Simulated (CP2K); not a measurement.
# MNDOD run of C2H2AlCl (SMILES C#[C][AlH][Cl])

Aim: the energy difference between two shapes of C2H2AlCl at MNDOD, from 2 runs. Input form: an ASE script.

Program for the calculation: CP2K 2026.2.

1 further run of the same task is left out (it didn't finish).

### 1 Starting point

The species is C2H2AlCl (6 atoms), meant as a singlet with charge 0. SMILES: `C#[C][AlH][Cl]`. Geometry: a GFN2-xTB relaxation, a rough one for these elements and not checked as a minimum.

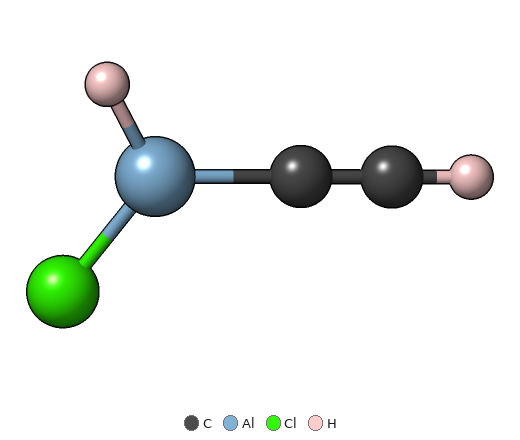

The structure, seen from a chosen angle (carbon dark grey, aluminium light blue, chlorine green, hydrogen pink).

### 2 Energy and forces at MNDOD

The input, molecule.xyz:

```xyz
6

C      0.299680     0.948010    -1.631220
C      0.126410     0.375580    -0.577660
Al    -0.150850    -0.550110     1.105130
Cl    -1.152060    -2.297410     1.267140
H      0.455950     1.450310    -2.546080
H      0.420870     0.073620     2.382700
```

The input, calc.py:

```python
import numpy as np
from ase.io import read
from ase.calculators.cp2k import CP2K

atoms = read("molecule.xyz")
atoms.set_cell([11.6, 13.7, 14.9])
atoms.center()
template = """
&FORCE_EVAL
    METHOD QS
    &DFT
        &QS
            METHOD MNDOD
            EPS_DEFAULT 1.0E-10
            &SE
                &COULOMB
                    CUTOFF [angstrom] 50
                    RC_RANGE [angstrom] 0
                &END COULOMB
                &EXCHANGE
                    CUTOFF [angstrom] 50
                    RC_RANGE [angstrom] 0
                &END EXCHANGE
            &END SE
        &END QS
        &POISSON
            PERIODIC NONE
            POISSON_SOLVER ANALYTIC
        &END POISSON
        ! SCF settings
        &SCF
            SCF_GUESS ATOMIC
            EPS_SCF 1.0E-06
            MAX_SCF 50
            &OT
                MINIMIZER DIIS
                PRECONDITIONER FULL_SINGLE_INVERSE
            &END OT
            &OUTER_SCF
                EPS_SCF 1.0E-06
                MAX_SCF 5
            &END OUTER_SCF
        &END SCF
        &PRINT
            &MOMENTS
                PERIODIC F
                REFERENCE COM
                MAX_MOMENT 1
            &END MOMENTS
            &MO_CUBES
                NLUMO 1
                NHOMO -1
                WRITE_CUBE F
            &END MO_CUBES
            &HIRSHFELD OFF
            &END HIRSHFELD
        &END PRINT
    &END DFT
    &SUBSYS
    &END SUBSYS
&END FORCE_EVAL
"""
calculator = CP2K(command="cp2k.psmp -s", label="mol", inp=template, basis_set=None, basis_set_file=None, potential_file=None, pseudo_potential=None, xc=None, cutoff=None, max_scf=None, charge=None, uks=False,
            force_eval_method=None, print_level="LOW", poisson_solver=None, stress_tensor=False)
atoms.calc = calculator
print("E / eV:", round(atoms.get_potential_energy(), 6))
forces = atoms.get_forces()
print(np.array2string(forces, precision=5, suppress_small=True))
print("largest force / (eV/A): %.4f" % np.linalg.norm(forces, axis=1).max())
```

Started as:

```
OMP_NUM_THREADS=1 python calc.py
```

Standard output:

```text
E / eV: -598.185817
[[-0.0356  -0.17292  0.35763]
 [-0.33163 -1.01262  1.65182]
 [ 1.5835   2.91549 -0.83511]
 [-0.69003 -1.16645 -0.02185]
 [-0.023   -0.04471  0.07588]
 [-0.50324 -0.5188  -1.22838]]
largest force / (eV/A): 3.4213
```

mol.out:

```text
CP2K| version string:                                       CP2K version 2026.2
 CP2K| Input file name                                                   mol.inp

 GLOBAL| Basis set file name                                           BASIS_SET
 GLOBAL| Potential file name                                           POTENTIAL
 GLOBAL| Coordinate file name                                      __STD_INPUT__
 GLOBAL| Method name                                                        CP2K
 GLOBAL| Project name                                                        mol
 GLOBAL| Run type                                                   ENERGY_FORCE
 GLOBAL| FFT library                                                       FFTW3
 GLOBAL| Diagonalization library                                       ScaLAPACK
 GLOBAL| Global print level                                                  LOW
 GLOBAL| Total number of message passing processes                             1
 GLOBAL| Number of threads for this process                                    1
 GLOBAL| CPU model name                                 Intel(R) Xeon(R) 6975P-C

 GENERATE|  Preliminary Number of Bonds generated:                             0
 GENERATE|  Achieved consistency in connectivity generation.

 *** WARNING in qs_kind_types.F:2264 :: Information provided in the input ***
[... 5 lines left out ...]
 *** WARNING in qs_kind_types.F:2264 :: Information provided in the input ***
[... 72 lines left out ...]
  Step     Update method      Time    Convergence         Total energy    Change
[... 17 lines left out ...]
  Heat of formation [kcal/mol]:                               -13.14348830686361
[... 15 lines left out ...]
  Step     Update method      Time    Convergence         Total energy    Change
[... 15 lines left out ...]
  Total energy [eV]:                                         -598.18581694982106
[... 4 lines left out ...]
  outer SCF iter =    2 RMS gradient =   0.75E-06 energy =        -21.9829252383
[... 2 lines left out ...]
 SE_DIPOLE| Dipole type                                             non-periodic
[... 1 line left out ...]
 SE_DIPOLE| Moment [Debye]          0.24480391       0.17394693       0.90933188
[... 2 lines left out ...]
 *** WARNING in qs_scf_post_se.F:140 :: Printing of MO cube files not ***
[... 28 lines left out ...]
 -------------------------------------------------------------------------------
```

Wall time 1.5 s (1 thread of Intel Xeon 6975P-C (Granite Rapids), shared host); peak memory 0.18 GiB.

### 3 The distorted shape at the same level

The input, molecule.xyz:

```xyz
6

C      0.255732     0.964593    -1.659668
C      0.149249     0.278617    -0.535918
Al    -0.278084    -0.528541     1.066819
Cl    -1.124038    -2.360112     1.268164
H      0.493986     1.395958    -2.580551
H      0.319814     0.129844     2.377836
```

The input, run.py:

```python
import numpy as np
from ase.io import read
from ase.calculators.cp2k import CP2K

atoms = read("molecule.xyz")
atoms.set_cell([11.6, 13.8, 15.0])
atoms.center()
inp = """
&FORCE_EVAL
 METHOD QUICKSTEP
 &DFT
  CHARGE 0
  MULTIPLICITY 1
  &QS
   METHOD MNDOD
   EPS_DEFAULT 1.0E-10
   &SE
    &COULOMB
     CUTOFF [angstrom] 50
     RC_RANGE [angstrom] 0
    &END COULOMB
    &EXCHANGE
     CUTOFF [angstrom] 50
     RC_RANGE [angstrom] 0
    &END EXCHANGE
   &END SE
  &END QS
  &POISSON
   PERIODIC NONE
   POISSON_SOLVER ANALYTIC
  &END POISSON
  &SCF
   SCF_GUESS ATOMIC
   EPS_SCF 1.0E-06
   MAX_SCF 50
   &OT ON
    MINIMIZER DIIS
    PRECONDITIONER FULL_SINGLE_INVERSE
   &END OT
   &OUTER_SCF
    EPS_SCF 1.0E-06
    MAX_SCF 5
   &END OUTER_SCF
  &END SCF
  &PRINT
   &MOMENTS
    PERIODIC F
    REFERENCE COM
    MAX_MOMENT 1
   &END MOMENTS
   &MO_CUBES
    NLUMO 1
    NHOMO -1
    WRITE_CUBE F
   &END MO_CUBES
   &HIRSHFELD OFF
   &END HIRSHFELD
  &END PRINT
 &END DFT
 &SUBSYS
 &END SUBSYS
&END FORCE_EVAL
"""
calculator = CP2K(command="cp2k.psmp -s", label="calc", inp=inp, basis_set=None, basis_set_file=None, potential_file=None, pseudo_potential=None, xc=None, cutoff=None, max_scf=None, charge=None, uks=False,
            force_eval_method=None, print_level="LOW", poisson_solver=None, stress_tensor=False)
atoms.calc = calculator
e = atoms.get_potential_energy()
f = atoms.get_forces()
print(f"energy = {e:.6f} eV")
print("forces (eV/angstrom):")
for s, v in zip(atoms.get_chemical_symbols(), f):
    print(f"{s:2s} {v[0]:10.5f} {v[1]:10.5f} {v[2]:10.5f}")
```

Started as:

```
OMP_NUM_THREADS=1 python run.py
```

Standard output:

```text
energy = -597.616355 eV
forces (eV/angstrom):
C    -0.28201   -5.34658    8.08643
C    -0.06312    4.55922   -7.04795
Al    2.02752    2.20110    0.66755
Cl   -0.64938   -1.04822    0.00441
H    -0.17350    0.31652   -0.19002
H    -0.85950   -0.68204   -1.52043
```

calc.out:

```text
CP2K| version string:                                       CP2K version 2026.2
 CP2K| Input file name                                                  calc.inp

 GLOBAL| Basis set file name                                           BASIS_SET
 GLOBAL| Potential file name                                           POTENTIAL
 GLOBAL| Coordinate file name                                      __STD_INPUT__
 GLOBAL| Method name                                                        CP2K
 GLOBAL| Project name                                                       calc
 GLOBAL| Run type                                                   ENERGY_FORCE
 GLOBAL| FFT library                                                       FFTW3
 GLOBAL| Diagonalization library                                       ScaLAPACK
 GLOBAL| Global print level                                                  LOW
 GLOBAL| Total number of message passing processes                             1
 GLOBAL| Number of threads for this process                                    1
 GLOBAL| CPU model name                                 Intel(R) Xeon(R) 6975P-C

 GENERATE|  Preliminary Number of Bonds generated:                             0
 GENERATE|  Achieved consistency in connectivity generation.

 *** WARNING in qs_kind_types.F:2264 :: Information provided in the input ***
[... 5 lines left out ...]
 *** WARNING in qs_kind_types.F:2264 :: Information provided in the input ***
[... 72 lines left out ...]
  Step     Update method      Time    Convergence         Total energy    Change
[... 17 lines left out ...]
  Heat of formation [kcal/mol]:                                -0.01119938128009
[... 15 lines left out ...]
  Step     Update method      Time    Convergence         Total energy    Change
[... 14 lines left out ...]
  Total energy [eV]:                                         -597.61635490595256
[... 4 lines left out ...]
  outer SCF iter =    2 RMS gradient =   0.63E-06 energy =        -21.9619978924
[... 2 lines left out ...]
 SE_DIPOLE| Dipole type                                             non-periodic
[... 1 line left out ...]
 SE_DIPOLE| Moment [Debye]          0.72404149      -0.35915241       1.57571828
[... 2 lines left out ...]
 *** WARNING in qs_scf_post_se.F:140 :: Printing of MO cube files not ***
[... 28 lines left out ...]
 -------------------------------------------------------------------------------
```

Wall time 1.6 s (1 thread of Intel Xeon 6975P-C (Granite Rapids), shared host); peak memory 0.18 GiB.

### 4 Summary of results

At MNDOD:

```
                              quantity           value
             first shape: total energy    -21.98293 Eh
            first shape: dipole moment          0.96 D
        first shape: heat of formation  -13.1 kcal/mol
         distorted shape: total energy    -21.96200 Eh
        distorted shape: dipole moment          1.77 D
    distorted shape: heat of formation    0.0 kcal/mol
energy change with the atoms displaced        0.569 eV
```

With the atoms displaced the energy rises by 0.57 eV (54.9 kJ/mol). The first shape isn't relaxed at this level, so the change isn't measured from a minimum.
